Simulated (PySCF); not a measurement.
Run report: C$_{6}$H$_{12}$BF, excited-state calculation

C$_{6}$H$_{12}$BF, computed with TDA PBE0/def2-SVPD, vertical, gas phase, core orbitals frozen in the response (PySCF 2.14.0).

The geometry comes from this level: GFN2-xTB. It belongs to a series of runs on one base structure; here: PBE0/def2-SVPD; 1 states, TDA; grid level 1; conv 1e-08.

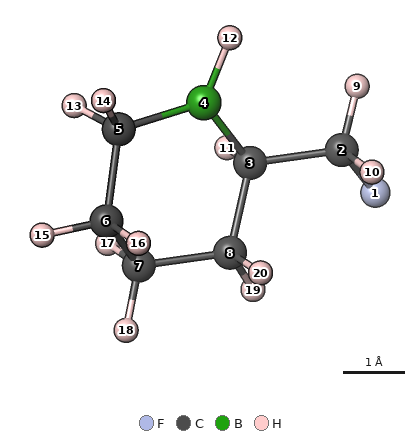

**Figure 1.** The structure as given in the input (ball-and-stick view, seen at a tilt; atoms are numbered from 1 in the order of the input).

**Input**
```
{"job": {"kind": "uv", "xc": "PBE0", "basis": "def2-SVPD", "nstates": 1, "ntriplets": 0, "tda": true, "grid": 1, "scf": {"conv": 1e-08}}, "charge": 0, "multiplicity": 1}
F     -2.859224    -1.590824     0.603709
C     -2.433447    -0.356151     0.155630
C     -0.949932    -0.151820     0.443018
B     -0.441088     1.330554     0.255435
C      1.090077     1.559998    -0.004518
C      1.810384     0.389458    -0.685566
C      1.387927    -0.950221    -0.090101
C     -0.102524    -1.197634    -0.299562
H     -3.050957     0.385584     0.671442
H     -2.643457    -0.332464    -0.918468
H     -0.820104    -0.343817     1.519798
H     -1.172595     2.234432     0.401392
H      1.538486     1.707587     0.986013
H      1.298559     2.482532    -0.550979
H      2.892567     0.509402    -0.593414
H      1.570259     0.395716    -1.751315
H      1.614057    -0.962244     0.978709
H      1.958970    -1.753660    -0.560908
H     -0.366308    -2.199839     0.045209
H     -0.326797    -1.145908    -1.367950
```

The first line tells a small driver script what to run in PySCF; the rest is the geometry in Å.

Launch command:
```bash
OMP_NUM_THREADS=1 python <driver script> task.json out
```

**The program's output**
```
final grid: 71224 points
cycle   1  E = -359.8249558065  dE =  7.461e-01  |g| = 5.375e-01  |ddm| = 6.413e+00
cycle   2  E = -359.7916045445  dE =  3.335e-02  |g| = 7.036e-01  |ddm| = 1.661e+00
cycle   3  E = -359.8909099297  dE = -9.931e-02  |g| = 6.280e-02  |ddm| = 8.119e-01
cycle   4  E = -359.8914956417  dE = -5.857e-04  |g| = 3.000e-02  |ddm| = 1.325e-01
cycle   5  E = -359.8916793805  dE = -1.837e-04  |g| = 7.958e-03  |ddm| = 4.885e-02
cycle   6  E = -359.8916933144  dE = -1.393e-05  |g| = 1.454e-03  |ddm| = 2.089e-02
cycle   7  E = -359.8916937822  dE = -4.678e-07  |g| = 3.343e-04  |ddm| = 3.087e-03
cycle   8  E = -359.8916938085  dE = -2.633e-08  |g| = 5.751e-05  |ddm| = 7.397e-04
cycle   9  E = -359.8916938093  dE = -7.731e-10  |g| = 2.277e-05  |ddm| = 1.805e-04
converged SCF energy = -359.8916938093

Static polarisability (au): isotropic 82.162, principal 69.979 84.160 92.345

Singlet excitations
state   eV       nm        f      main configurations
  1   5.3479    231.8   0.00003   H->L 0.97
```

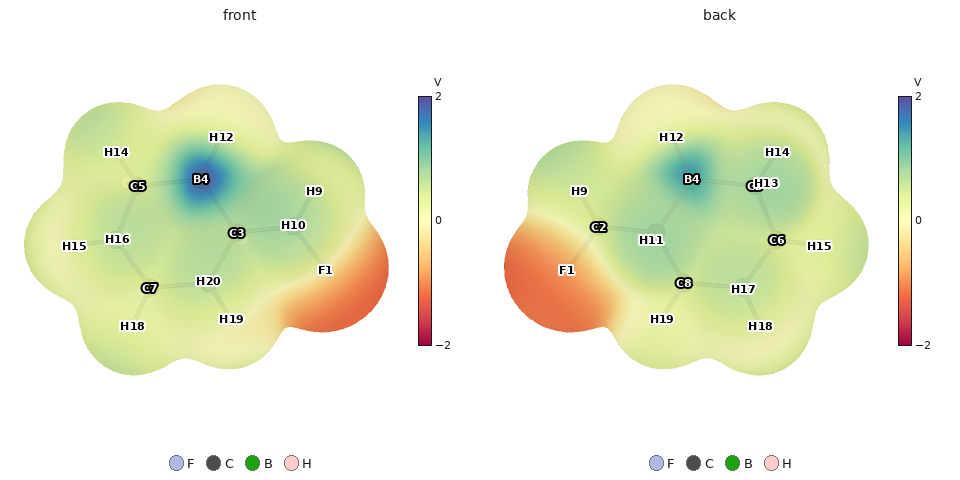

**Figure 2.** The electrostatic potential painted on the density surface at 0.002 e/bohr³, seen face on and from behind; red is negative and blue positive.

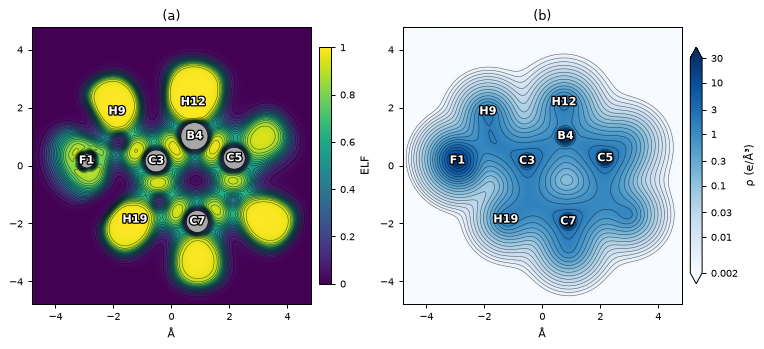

**Figure 3.** (a) electron localisation function; (b) total electron density on the plane of atoms C5, B4 and H12. Grey discs, where drawn, cover atomic cores. The section cuts through F, C, B and H sites. C–B (1.57 Å): ρ is about 1.4 e/Å³ halfway; the ELF peaks at about 1 between the atoms (a covalent bond). B–H (1.17 Å): ρ is about 1.3 e/Å³ halfway; the ELF climbs to about 1 towards the hydrogen, as it does in any bond to H (a covalent bond by its length).

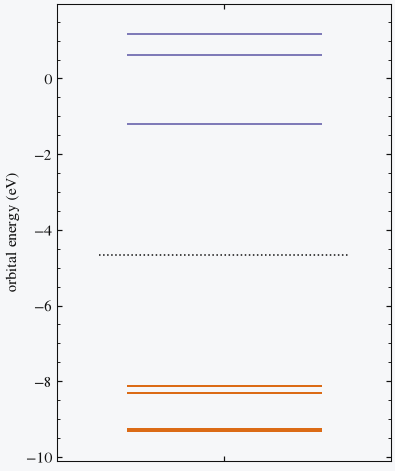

**Figure 4.** Orbital energies near the frontier; the dotted line parts filled from empty levels, and levels within 0.02 eV of each other stand side by side. Highest filled −8.13 eV, lowest empty −1.19 eV, 6.94 eV apart.

**Results in brief**

- outcome: converged
- total energy: −359.891694 hartree
- HOMO: −8.13 eV
- LUMO: −1.19 eV
- dipole moment: 1.96 D
- mean polarisability: 82.16 a.u.
- lowest excitation: 5.35 eV
- hardware: 1 CPU thread, shared host
- wall time: 22 s
- peak memory: 1.1 GiB

**Notes**

Settings chosen away from the usual ones: PBE0/def2-SVPD; 1 states, TDA; grid level 1; conv 1e-08.

Hardware: one thread of AMD EPYC 9R14. The machine was shared with other jobs.
